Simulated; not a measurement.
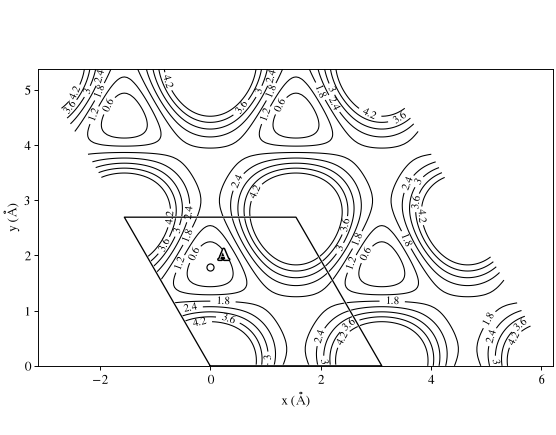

A bilayer of two SiH₂C sheets of the chair type (8 atoms in the cell). The upper layer of a bilayer is slid over the lower one; relaxed at each slide: nothing; the origin of the map has H8 above H3; the distance between the facing planes is held at 2.35 Å. Places are given modulo a cell vector. The map is drawn in real space over the plane of the slide. Grid: 6 × 6 points; 10 points were computed and 26 follow by symmetry. All energies are given in mJ/m² relative to the lowest grid point. At a held distance the lowest stacking need not be the one that binds best once the distance relaxes. Method: DFT PBE+D3(BJ), scalar-relativistic, plane waves, PAW. Settings: cutoff 420 eV, k-mesh 9×9×1, gaussian smearing 0.05 eV, no spin polarisation.

The picture shows contour lines labelled in mJ/m² (none above 4.2), the outline of one cell of the 2 × 2 shown, the point A. Between grid points the surface is interpolated.

Question: Find the lowest pass out of the well at A.

Answer: The easiest path leads from the well at (2/6, 4/6) of the cell vectors to the well at (4/6, 2/6) of the cell vectors, about 1.4 mJ/m² higher. Its highest point lies about 1.6 mJ/m² above the bottom of the first well on the interpolated surface, at about (0.57, 0.13) of the cell vectors. Seen from the upper well the barrier is about 0.21 mJ/m². This is the barrier on the constrained surface; relaxing the other coordinates would change it.

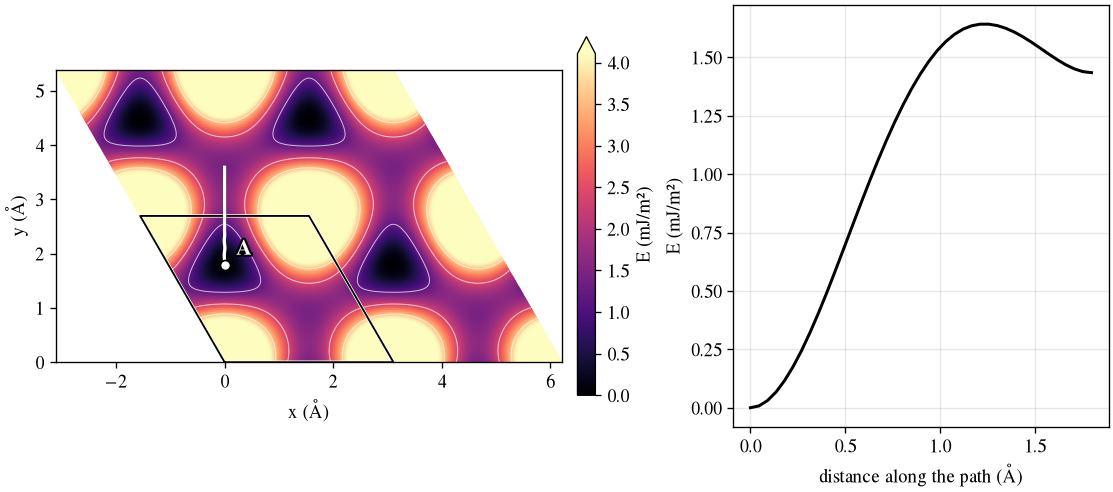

The picture shows a smooth colour map with a few white contour lines, a line along the lowest path, the outline of one cell of the 2 × 2 shown, one colour for all values above the top of the scale, the energy along the path at the right. Between grid points the surface is interpolated.

Run time: the run behind this (8 atoms in its input) needed 3.5 min of wall time on one thread of Arm Neoverse N1. Command: `dft run input.yaml --threads 1 --pin off --max-ram 3072MiB --backend cpu --events-out ev --progress --plain --runs-dir out`. The host was shared, and the program was a development build.
